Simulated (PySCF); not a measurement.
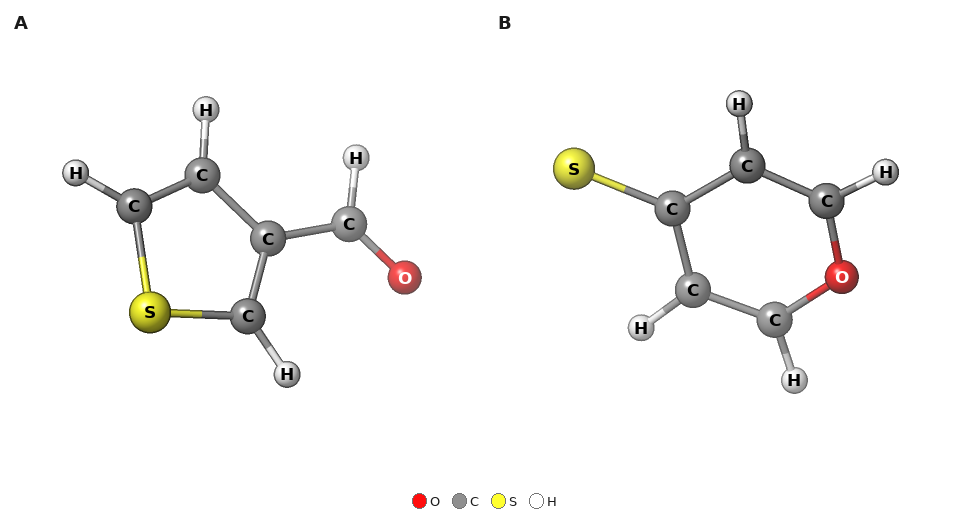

Depth is shown by fading: the farther an atom, the more it takes the colour of the background. Computed geometry: PBE0-D3(BJ)/def2-SVP optimisation. No frequency run is at hand to confirm it as a minimum.

### Are A and B the same structure? If not, how do they differ?

No. They are constitutional isomers of C5H4OS: A is O=Cc1ccsc1, B is S=c1ccocc1

Time and hardware: of two timed runs behind this (PBE0-D3(BJ)/def2-SVP geometry optimisation; inputs of 11 atoms), the shorter took 23 s of wall time and the longer 35 s, on one thread (processor not recorded).
